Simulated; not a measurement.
Molecular dynamics of CH₈F₂Si (part 1 of 5)

CH₈F₂Si, computed with RKS CAM-B3LYP-D4/def2-mTZVP.

It belongs to a series of runs on one base structure; here: dynamics from the highest image of the converged band.

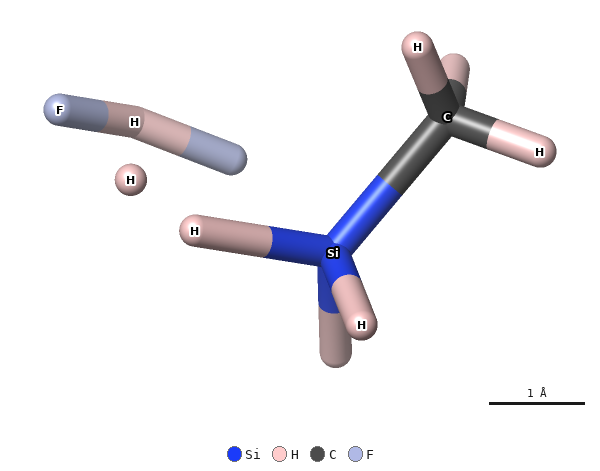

**Figure 1.** The starting structure (stick view, seen at a tilt).

## Input
```yaml
crystal:
  periodic: [false, false, false]
  atoms:
    - { symbol: Si, position_ang: [-0.617957, -0.565258, -0.204141] }
    - { symbol: H, position_ang: [0.599313, -1.202825, 0.784806] }
    - { symbol: H, position_ang: [-0.424903, -1.898364, -0.849055] }
    - { symbol: H, position_ang: [-2.001702, -0.635269, 0.286492] }
    - { symbol: C, position_ang: [-0.063648, 0.649926, -1.497348] }
    - { symbol: H, position_ang: [0.44409, 0.704453, 1.885635] }
    - { symbol: F, position_ang: [-0.453463, 0.871343, 1.162235] }
    - { symbol: H, position_ang: [1.010136, -0.732139, 1.450468] }
    - { symbol: F, position_ang: [1.318118, 0.146312, 2.308414] }
    - { symbol: H, position_ang: [-0.463867, 0.356152, -2.468776] }
    - { symbol: H, position_ang: [-0.370111, 1.667652, -1.271987] }
    - { symbol: H, position_ang: [1.024191, 0.638019, -1.586844] }
basis:
  gaussian: { orbitals: def2-mTZVP }
hamiltonian:
  xc: cam_b3lyp
  dispersion: d4
md:
  timestep: 0.5
  n_steps: 200
  ensemble: nve
  temperature: 100.0
  initial_velocities: maxwell_boltzmann
  seed: 9918
```

Launch command:
```bash
dft run input.yaml --threads 4 --pin off --max-ram 5120MiB --backend cpu --events-out ev --progress --plain --runs-dir out
```

## What the program printed
```
Engine: dft, aarch64-unknown-linux-gnu
Functional definition: CAM-B3LYP
  parameter alpha = 0.19
  parameter beta = 0.46
  parameter omega = 0.33/bohr
  parameter ac = 0.81
  exchange = (1 - alpha - beta)*b88_x + beta*b88_x_sr(omega) + alpha*exact_x + beta*exact_x_lr(omega)
  correlation = (1 - ac)*vwn5_c + ac*lyp_c
1031 factors; integrals over basis functions are off by at most 6.0e-4 eV
368 factors; integrals over basis functions are off by at most 3.8e-7 eV
mean field evaluation 1: about -14472.8174 eV, gradient 5.7e1 eV
mean field evaluation 2: about -14472.1699 eV, gradient 6.3e1 eV
mean field evaluation 4: about -14478.4509 eV, gradient 2.1e0 eV
mean field evaluation 8: about -14478.4920 eV, gradient 1.7e-1 eV
mean field evaluation 16: about -14478.4920 eV, gradient 4.9e-5 eV
mean field -14478.49201113 eV, -532.0747675348 hartree, gradient 4.9e-5 eV, S^2 0.000000; 0 other end points of the search recorded, 0 dependent functions left out
the calculation of the forces begins
reference -14478.49213977 eV, -532.0747722622 hartree; 23, 23 occupied and 80, 80 virtual orbitals, 1031 factors
md step     0: t =     0.00 fs  T =   100.0 K  F+E_penalty+E_count = -14478.64390912 eV  E_kin = 0.129260 eV  conserved = -14478.51464912 eV  (26 SCF iters)
these checks for a lower state are left out or cut short: starts, cluster_reference, orbital_swaps, neighbouring_geometries, increment
1031 factors; integrals over basis functions are off by at most 6.0e-4 eV
368 factors; integrals over basis functions are off by at most 3.8e-7 eV
mean field -14478.48946462 eV, -532.0746739521 hartree, gradient 2.3e-5 eV, S^2 0.000000; 0 other end points of the search recorded, 0 dependent functions left out
the calculation of the forces begins
reference -14478.48959330 eV, -532.0746786810 hartree; 23, 23 occupied and 80, 80 virtual orbitals, 1031 factors
md step     1: t =     0.50 fs  T =    97.9 K  F+E_penalty+E_count = -14478.64122055 eV  E_kin = 0.126602 eV  conserved = -14478.51461872 eV  (25 SCF iters)
[... from here on the SCF iterations and repeated set-up lines of each step are left out, up to the last step ...]
md step     2: t =     1.00 fs  T =    92.1 K  F+E_penalty+E_count = -14478.63357096 eV  E_kin = 0.119034 eV  conserved = -14478.51453664 eV  (25 SCF iters)
md step     3: t =     1.50 fs  T =    83.4 K  F+E_penalty+E_count = -14478.62224746 eV  E_kin = 0.107825 eV  conserved = -14478.51442252 eV  (25 SCF iters)
md step     4: t =     2.00 fs  T =    73.3 K  F+E_penalty+E_count = -14478.60903980 eV  E_kin = 0.094736 eV  conserved = -14478.51430366 eV  (25 SCF iters)
md step     5: t =     2.50 fs  T =    63.1 K  F+E_penalty+E_count = -14478.59581640 eV  E_kin = 0.081611 eV  conserved = -14478.51420574 eV  (26 SCF iters)
md step     6: t =     3.00 fs  T =    54.1 K  F+E_penalty+E_count = -14478.58412201 eV  E_kin = 0.069977 eV  conserved = -14478.51414494 eV  (26 SCF iters)
md step     7: t =     3.50 fs  T =    47.0 K  F+E_penalty+E_count = -14478.57492521 eV  E_kin = 0.060802 eV  conserved = -14478.51412322 eV  (25 SCF iters)
md step     8: t =     4.00 fs  T =    42.1 K  F+E_penalty+E_count = -14478.56858327 eV  E_kin = 0.054453 eV  conserved = -14478.51413027 eV  (26 SCF iters)
md step     9: t =     4.50 fs  T =    39.3 K  F+E_penalty+E_count = -14478.56499726 eV  E_kin = 0.050847 eV  conserved = -14478.51414995 eV  (26 SCF iters)
md step    10: t =     5.00 fs  T =    38.4 K  F+E_penalty+E_count = -14478.56386070 eV  E_kin = 0.049693 eV  conserved = -14478.51416765 eV  (26 SCF iters)
md step    11: t =     5.50 fs  T =    39.2 K  F+E_penalty+E_count = -14478.56488864 eV  E_kin = 0.050713 eV  conserved = -14478.51417518 eV  (26 SCF iters)
md step    12: t =     6.00 fs  T =    41.6 K  F+E_penalty+E_count = -14478.56794992 eV  E_kin = 0.053778 eV  conserved = -14478.51417207 eV  (25 SCF iters)
md step    13: t =     6.50 fs  T =    45.6 K  F+E_penalty+E_count = -14478.57307990 eV  E_kin = 0.058916 eV  conserved = -14478.51416375 eV  (25 SCF iters)
md step    14: t =     7.00 fs  T =    51.2 K  F+E_penalty+E_count = -14478.58039927 eV  E_kin = 0.066241 eV  conserved = -14478.51415791 eV  (26 SCF iters)
md step    15: t =     7.50 fs  T =    58.7 K  F+E_penalty+E_count = -14478.58999231 eV  E_kin = 0.075831 eV  conserved = -14478.51416150 eV  (27 SCF iters)
md step    16: t =     8.00 fs  T =    67.8 K  F+E_penalty+E_count = -14478.60180057 eV  E_kin = 0.087623 eV  conserved = -14478.51417713 eV  (26 SCF iters)
md step    17: t =     8.50 fs  T =    78.4 K  F+E_penalty+E_count = -14478.61558264 eV  E_kin = 0.101381 eV  conserved = -14478.51420163 eV  (31 SCF iters)
md step    18: t =     9.00 fs  T =    90.3 K  F+E_penalty+E_count = -14478.63096628 eV  E_kin = 0.116740 eV  conserved = -14478.51422634 eV  (30 SCF iters)
md step    19: t =     9.50 fs  T =   103.2 K  F+E_penalty+E_count = -14478.64758903 eV  E_kin = 0.133349 eV  conserved = -14478.51423957 eV  (27 SCF iters)
md step    20: t =    10.00 fs  T =   116.9 K  F+E_penalty+E_count = -14478.66528832 eV  E_kin = 0.151057 eV  conserved = -14478.51423109 eV  (31 SCF iters)
md step    21: t =    10.50 fs  T =   131.6 K  F+E_penalty+E_count = -14478.68426994 eV  E_kin = 0.170072 eV  conserved = -14478.51419805 eV  (31 SCF iters)
md step    22: t =    11.00 fs  T =   147.8 K  F+E_penalty+E_count = -14478.70516408 eV  E_kin = 0.191012 eV  conserved = -14478.51415170 eV  (31 SCF iters)
md step    23: t =    11.50 fs  T =   166.1 K  F+E_penalty+E_count = -14478.72887549 eV  E_kin = 0.214755 eV  conserved = -14478.51412058 eV  (31 SCF iters)
md step    24: t =    12.00 fs  T =   187.2 K  F+E_penalty+E_count = -14478.75617499 eV  E_kin = 0.242025 eV  conserved = -14478.51414992 eV  (31 SCF iters)
md step    25: t =    12.50 fs  T =   211.0 K  F+E_penalty+E_count = -14478.78705748 eV  E_kin = 0.272767 eV  conserved = -14478.51429096 eV  (30 SCF iters)
md step    26: t =    13.00 fs  T =   236.3 K  F+E_penalty+E_count = -14478.82003852 eV  E_kin = 0.305461 eV  conserved = -14478.51457758 eV  (30 SCF iters)
md step    27: t =    13.50 fs  T =   260.5 K  F+E_penalty+E_count = -14478.85174895 eV  E_kin = 0.336760 eV  conserved = -14478.51498853 eV  (30 SCF iters)
md step    28: t =    14.00 fs  T =   280.0 K  F+E_penalty+E_count = -14478.87735709 eV  E_kin = 0.361944 eV  conserved = -14478.51541347 eV  (30 SCF iters)
md step    29: t =    14.50 fs  T =   291.4 K  F+E_penalty+E_count = -14478.89226951 eV  E_kin = 0.376614 eV  conserved = -14478.51565516 eV  (29 SCF iters)
md step    30: t =    15.00 fs  T =   293.6 K  F+E_penalty+E_count = -14478.89496422 eV  E_kin = 0.379450 eV  conserved = -14478.51551432 eV  (30 SCF iters)
md step    31: t =    15.50 fs  T =   289.9 K  F+E_penalty+E_count = -14478.88964171 eV  E_kin = 0.374695 eV  conserved = -14478.51494666 eV  (30 SCF iters)
md step    32: t =    16.00 fs  T =   288.0 K  F+E_penalty+E_count = -14478.88645519 eV  E_kin = 0.372271 eV  conserved = -14478.51418379 eV  (29 SCF iters)
md step    33: t =    16.50 fs  T =   297.1 K  F+E_penalty+E_count = -14478.89771176 eV  E_kin = 0.384022 eV  conserved = -14478.51368995 eV  (29 SCF iters)
md step    34: t =    17.00 fs  T =   322.6 K  F+E_penalty+E_count = -14478.93090053 eV  E_kin = 0.417000 eV  conserved = -14478.51390066 eV  (30 SCF iters)
md step    35: t =    17.50 fs  T =   361.8 K  F+E_penalty+E_count = -14478.98251954 eV  E_kin = 0.467673 eV  conserved = -14478.51484635 eV  (29 SCF iters)
md step    36: t =    18.00 fs  T =   403.8 K  F+E_penalty+E_count = -14479.03800364 eV  E_kin = 0.521987 eV  conserved = -14478.51601621 eV  (30 SCF iters)
md step    37: t =    18.50 fs  T =   435.3 K  F+E_penalty+E_count = -14479.07935808 eV  E_kin = 0.562620 eV  conserved = -14478.51673769 eV  (27 SCF iters, 3 dispersion substeps)
md step    38: t =    19.00 fs  T =   447.5 K  F+E_penalty+E_count = -14479.09510356 eV  E_kin = 0.578412 eV  conserved = -14478.51669122 eV  (30 SCF iters, 3 dispersion substeps)
md step    39: t =    19.50 fs  T =   440.4 K  F+E_penalty+E_count = -14479.08528610 eV  E_kin = 0.569267 eV  conserved = -14478.51601919 eV  (30 SCF iters, 3 dispersion substeps)
md step    40: t =    20.00 fs  T =   421.3 K  F+E_penalty+E_count = -14479.05970726 eV  E_kin = 0.544627 eV  conserved = -14478.51508001 eV  (31 SCF iters, 3 dispersion substeps)
md step    41: t =    20.50 fs  T =   401.1 K  F+E_penalty+E_count = -14479.03265816 eV  E_kin = 0.518458 eV  conserved = -14478.51420017 eV  (31 SCF iters, 3 dispersion substeps)
md step    42: t =    21.00 fs  T =   390.1 K  F+E_penalty+E_count = -14479.01782116 eV  E_kin = 0.504237 eV  conserved = -14478.51358460 eV  (31 SCF iters, 3 dispersion substeps)
md step    43: t =    21.50 fs  T =   395.7 K  F+E_penalty+E_count = -14479.02488223 eV  E_kin = 0.511544 eV  conserved = -14478.51333781 eV  (30 SCF iters, 3 dispersion substeps)
md step    44: t =    22.00 fs  T =   421.0 K  F+E_penalty+E_count = -14479.05770605 eV  E_kin = 0.544190 eV  conserved = -14478.51351614 eV  (30 SCF iters, 3 dispersion substeps)
md step    45: t =    22.50 fs  T =   463.6 K  F+E_penalty+E_count = -14479.11339353 eV  E_kin = 0.599238 eV  conserved = -14478.51415505 eV  (30 SCF iters, 3 dispersion substeps)
md step    46: t =    23.00 fs  T =   515.7 K  F+E_penalty+E_count = -14479.18187018 eV  E_kin = 0.666630 eV  conserved = -14478.51524002 eV  (30 SCF iters, 3 dispersion substeps)
md step    47: t =    23.50 fs  T =   564.7 K  F+E_penalty+E_count = -14479.24649962 eV  E_kin = 0.729897 eV  conserved = -14478.51660278 eV  (30 SCF iters, 3 dispersion substeps)
md step    48: t =    24.00 fs  T =   595.3 K  F+E_penalty+E_count = -14479.28724298 eV  E_kin = 0.769457 eV  conserved = -14478.51778553 eV  (30 SCF iters, 3 dispersion substeps)
md step    49: t =    24.50 fs  T =   595.8 K  F+E_penalty+E_count = -14479.28813350 eV  E_kin = 0.770093 eV  conserved = -14478.51804007 eV  (30 SCF iters, 3 dispersion substeps)
md step    50: t =    25.00 fs  T =   566.1 K  F+E_penalty+E_count = -14479.24847370 eV  E_kin = 0.731732 eV  conserved = -14478.51674137 eV  (30 SCF iters, 3 dispersion substeps)
md step    51: t =    25.50 fs  T =   523.6 K  F+E_penalty+E_count = -14479.19104611 eV  E_kin = 0.676817 eV  conserved = -14478.51422883 eV  (30 SCF iters, 3 dispersion substeps)
md step    52: t =    26.00 fs  T =   497.6 K  F+E_penalty+E_count = -14479.15539962 eV  E_kin = 0.643198 eV  conserved = -14478.51220193 eV  (31 SCF iters, 3 dispersion substeps)
md step    53: t =    26.50 fs  T =   510.4 K  F+E_penalty+E_count = -14479.17215619 eV  E_kin = 0.659710 eV  conserved = -14478.51244596 eV  (24 SCF iters, 3 dispersion substeps)
md step    54: t =    27.00 fs  T =   559.2 K  F+E_penalty+E_count = -14479.23753966 eV  E_kin = 0.722760 eV  conserved = -14478.51477952 eV  (31 SCF iters, 3 dispersion substeps)
md step    55: t =    27.50 fs  T =   618.1 K  F+E_penalty+E_count = -14479.31614560 eV  E_kin = 0.798972 eV  conserved = -14478.51717389 eV  (29 SCF iters, 3 dispersion substeps)
md step    56: t =    28.00 fs  T =   659.2 K  F+E_penalty+E_count = -14479.37007386 eV  E_kin = 0.852060 eV  conserved = -14478.51801399 eV  (27 SCF iters, 3 dispersion substeps)
md step    57: t =    28.50 fs  T =   670.2 K  F+E_penalty+E_count = -14479.38352581 eV  E_kin = 0.866251 eV  conserved = -14478.51727517 eV  (30 SCF iters, 3 dispersion substeps)
md step    58: t =    29.00 fs  T =   657.0 K  F+E_penalty+E_count = -14479.36500399 eV  E_kin = 0.849192 eV  conserved = -14478.51581157 eV  (30 SCF iters, 3 dispersion substeps)
md step    59: t =    29.50 fs  T =   635.2 K  F+E_penalty+E_count = -14479.33548014 eV  E_kin = 0.821072 eV  conserved = -14478.51440855 eV  (31 SCF iters, 3 dispersion substeps)
md step    60: t =    30.00 fs  T =   621.1 K  F+E_penalty+E_count = -14479.31624938 eV  E_kin = 0.802776 eV  conserved = -14478.51347352 eV  (30 SCF iters, 3 dispersion substeps)
md step    61: t =    30.50 fs  T =   625.7 K  F+E_penalty+E_count = -14479.32194924 eV  E_kin = 0.808808 eV  conserved = -14478.51314111 eV  (25 SCF iters, 3 dispersion substeps)
md step    62: t =    31.00 fs  T =   653.3 K  F+E_penalty+E_count = -14479.35786926 eV  E_kin = 0.844436 eV  conserved = -14478.51343321 eV  (25 SCF iters, 3 dispersion substeps)
md step    63: t =    31.50 fs  T =   700.2 K  F+E_penalty+E_count = -14479.41936294 eV  E_kin = 0.905032 eV  conserved = -14478.51433065 eV  (31 SCF iters, 3 dispersion substeps)
md step    64: t =    32.00 fs  T =   755.5 K  F+E_penalty+E_count = -14479.49230226 eV  E_kin = 0.976571 eV  conserved = -14478.51573164 eV  (31 SCF iters, 3 dispersion substeps)
md step    65: t =    32.50 fs  T =   802.9 K  F+E_penalty+E_count = -14479.55518457 eV  E_kin = 1.037873 eV  conserved = -14478.51731164 eV  (30 SCF iters, 3 dispersion substeps)
md step    66: t =    33.00 fs  T =   825.0 K  F+E_penalty+E_count = -14479.58484325 eV  E_kin = 1.066458 eV  conserved = -14478.51838495 eV  (30 SCF iters, 3 dispersion substeps)
md step    67: t =    33.50 fs  T =   811.8 K  F+E_penalty+E_count = -14479.56738241 eV  E_kin = 1.049356 eV  conserved = -14478.51802673 eV  (30 SCF iters, 3 dispersion substeps)
md step    68: t =    34.00 fs  T =   770.4 K  F+E_penalty+E_count = -14479.51163008 eV  E_kin = 0.995830 eV  conserved = -14478.51580033 eV  (29 SCF iters, 3 dispersion substeps)
md step    69: t =    34.50 fs  T =   728.0 K  F+E_penalty+E_count = -14479.45386082 eV  E_kin = 0.941046 eV  conserved = -14478.51281432 eV  (31 SCF iters, 3 dispersion substeps)
md step    70: t =    35.00 fs  T =   718.0 K  F+E_penalty+E_count = -14479.43965771 eV  E_kin = 0.928144 eV  conserved = -14478.51151385 eV  (30 SCF iters, 3 dispersion substeps)
md step    71: t =    35.50 fs  T =   754.3 K  F+E_penalty+E_count = -14479.48826044 eV  E_kin = 0.975038 eV  conserved = -14478.51322248 eV  (31 SCF iters, 3 dispersion substeps)
md step    72: t =    36.00 fs  T =   818.3 K  F+E_penalty+E_count = -14479.57415509 eV  E_kin = 1.057782 eV  conserved = -14478.51637280 eV  (30 SCF iters, 3 dispersion substeps)
md step    73: t =    36.50 fs  T =   874.8 K  F+E_penalty+E_count = -14479.64922064 eV  E_kin = 1.130815 eV  conserved = -14478.51840566 eV  (30 SCF iters, 3 dispersion substeps)
md step    74: t =    37.00 fs  T =   898.7 K  F+E_penalty+E_count = -14479.67997920 eV  E_kin = 1.161602 eV  conserved = -14478.51837732 eV  (30 SCF iters, 3 dispersion substeps)
md step    75: t =    37.50 fs  T =   886.9 K  F+E_penalty+E_count = -14479.66343329 eV  E_kin = 1.146447 eV  conserved = -14478.51698631 eV  (28 SCF iters, 3 dispersion substeps)
md step    76: t =    38.00 fs  T =   853.5 K  F+E_penalty+E_count = -14479.61852125 eV  E_kin = 1.103241 eV  conserved = -14478.51528009 eV  (29 SCF iters, 3 dispersion substeps)
md step    77: t =    38.50 fs  T =   817.5 K  F+E_penalty+E_count = -14479.57064099 eV  E_kin = 1.056719 eV  conserved = -14478.51392224 eV  (30 SCF iters, 3 dispersion substeps)
md step    78: t =    39.00 fs  T =   795.0 K  F+E_penalty+E_count = -14479.54084679 eV  E_kin = 1.027681 eV  conserved = -14478.51316629 eV  (31 SCF iters, 3 dispersion substeps)
md step    79: t =    39.50 fs  T =   795.4 K  F+E_penalty+E_count = -14479.54112890 eV  E_kin = 1.028072 eV  conserved = -14478.51305642 eV  (25 SCF iters, 3 dispersion substeps)
md step    80: t =    40.00 fs  T =   819.8 K  F+E_penalty+E_count = -14479.57322778 eV  E_kin = 1.059655 eV  conserved = -14478.51357261 eV  (30 SCF iters, 3 dispersion substeps)
md step    81: t =    40.50 fs  T =   862.0 K  F+E_penalty+E_count = -14479.62885446 eV  E_kin = 1.114194 eV  conserved = -14478.51466042 eV  (31 SCF iters, 3 dispersion substeps)
md step    82: t =    41.00 fs  T =   908.8 K  F+E_penalty+E_count = -14479.69084022 eV  E_kin = 1.174689 eV  conserved = -14478.51615171 eV  (30 SCF iters, 3 dispersion substeps)
md step    83: t =    41.50 fs  T =   942.9 K  F+E_penalty+E_count = -14479.73636143 eV  E_kin = 1.218749 eV  conserved = -14478.51761265 eV  (29 SCF iters, 3 dispersion substeps)
md step    84: t =    42.00 fs  T =   948.5 K  F+E_penalty+E_count = -14479.74427907 eV  E_kin = 1.226015 eV  conserved = -14478.51826402 eV  (30 SCF iters, 3 dispersion substeps)
md step    85: t =    42.50 fs  T =   920.5 K  F+E_penalty+E_count = -14479.70717421 eV  E_kin = 1.189891 eV  conserved = -14478.51728313 eV  (29 SCF iters, 3 dispersion substeps)
md step    86: t =    43.00 fs  T =   872.7 K  F+E_penalty+E_count = -14479.64276899 eV  E_kin = 1.128070 eV  conserved = -14478.51469926 eV  (30 SCF iters, 3 dispersion substeps)
md step    87: t =    43.50 fs  T =   835.1 K  F+E_penalty+E_count = -14479.59162973 eV  E_kin = 1.079473 eV  conserved = -14478.51215693 eV  (31 SCF iters, 3 dispersion substeps)
md step    88: t =    44.00 fs  T =   835.6 K  F+E_penalty+E_count = -14479.59193837 eV  E_kin = 1.080055 eV  conserved = -14478.51188333 eV  (31 SCF iters, 3 dispersion substeps)
md step    89: t =    44.50 fs  T =   876.9 K  F+E_penalty+E_count = -14479.64766027 eV  E_kin = 1.133477 eV  conserved = -14478.51418297 eV  (31 SCF iters, 3 dispersion substeps)
md step    90: t =    45.00 fs  T =   934.1 K  F+E_penalty+E_count = -14479.72437800 eV  E_kin = 1.207382 eV  conserved = -14478.51699567 eV  (29 SCF iters, 3 dispersion substeps)
md step    91: t =    45.50 fs  T =   974.9 K  F+E_penalty+E_count = -14479.77848808 eV  E_kin = 1.260162 eV  conserved = -14478.51832630 eV  (30 SCF iters, 3 dispersion substeps)
md step    92: t =    46.00 fs  T =   981.8 K  F+E_penalty+E_count = -14479.78701264 eV  E_kin = 1.269131 eV  conserved = -14478.51788188 eV  (29 SCF iters, 3 dispersion substeps)
md step    93: t =    46.50 fs  T =   957.3 K  F+E_penalty+E_count = -14479.75390809 eV  E_kin = 1.237432 eV  conserved = -14478.51647566 eV  (30 SCF iters, 3 dispersion substeps)
md step    94: t =    47.00 fs  T =   916.1 K  F+E_penalty+E_count = -14479.69916071 eV  E_kin = 1.184206 eV  conserved = -14478.51495434 eV  (26 SCF iters, 3 dispersion substeps)
md step    95: t =    47.50 fs  T =   875.8 K  F+E_penalty+E_count = -14479.64588250 eV  E_kin = 1.132092 eV  conserved = -14478.51379057 eV  (31 SCF iters, 3 dispersion substeps)
md step    96: t =    48.00 fs  T =   850.4 K  F+E_penalty+E_count = -14479.61235021 eV  E_kin = 1.099185 eV  conserved = -14478.51316542 eV  (25 SCF iters, 3 dispersion substeps)
md step    97: t =    48.50 fs  T =   847.4 K  F+E_penalty+E_count = -14479.60852814 eV  E_kin = 1.095386 eV  conserved = -14478.51314260 eV  (25 SCF iters, 3 dispersion substeps)
md step    98: t =    49.00 fs  T =   867.2 K  F+E_penalty+E_count = -14479.63474666 eV  E_kin = 1.120991 eV  conserved = -14478.51375542 eV  (31 SCF iters, 3 dispersion substeps)
md step    99: t =    49.50 fs  T =   902.3 K  F+E_penalty+E_count = -14479.68126931 eV  E_kin = 1.166294 eV  conserved = -14478.51497495 eV  (30 SCF iters, 3 dispersion substeps)
md step   100: t =    50.00 fs  T =   938.2 K  F+E_penalty+E_count = -14479.72923284 eV  E_kin = 1.212664 eV  conserved = -14478.51656915 eV  (30 SCF iters, 3 dispersion substeps)
md step   101: t =    50.50 fs  T =   957.0 K  F+E_penalty+E_count = -14479.75497426 eV  E_kin = 1.237042 eV  conserved = -14478.51793275 eV  (30 SCF iters, 3 dispersion substeps)
md step   102: t =    51.00 fs  T =   945.2 K  F+E_penalty+E_count = -14479.73992230 eV  E_kin = 1.221808 eV  conserved = -14478.51811470 eV  (30 SCF iters, 3 dispersion substeps)
md step   103: t =    51.50 fs  T =   903.9 K  F+E_penalty+E_count = -14479.68477861 eV  E_kin = 1.168360 eV  conserved = -14478.51641872 eV  (30 SCF iters, 3 dispersion substeps)
md step   104: t =    52.00 fs  T =   854.7 K  F+E_penalty+E_count = -14479.61834120 eV  E_kin = 1.104817 eV  conserved = -14478.51352392 eV  (29 SCF iters, 3 dispersion substeps)
md step   105: t =    52.50 fs  T =   830.6 K  F+E_penalty+E_count = -14479.58539820 eV  E_kin = 1.073653 eV  conserved = -14478.51174471 eV  (29 SCF iters, 3 dispersion substeps)
md step   106: t =    53.00 fs  T =   850.6 K  F+E_penalty+E_count = -14479.61242129 eV  E_kin = 1.099509 eV  conserved = -14478.51291267 eV  (24 SCF iters, 3 dispersion substeps)
```

Run time: the CAM-B3LYP-D4/def2-mTZVP dynamics run behind this (12 atoms in its input) took 7.8 min of wall time on 4 threads of Arm Neoverse N1, with a peak memory of 0.25 GiB. The host was shared with other jobs. The program was a development build.
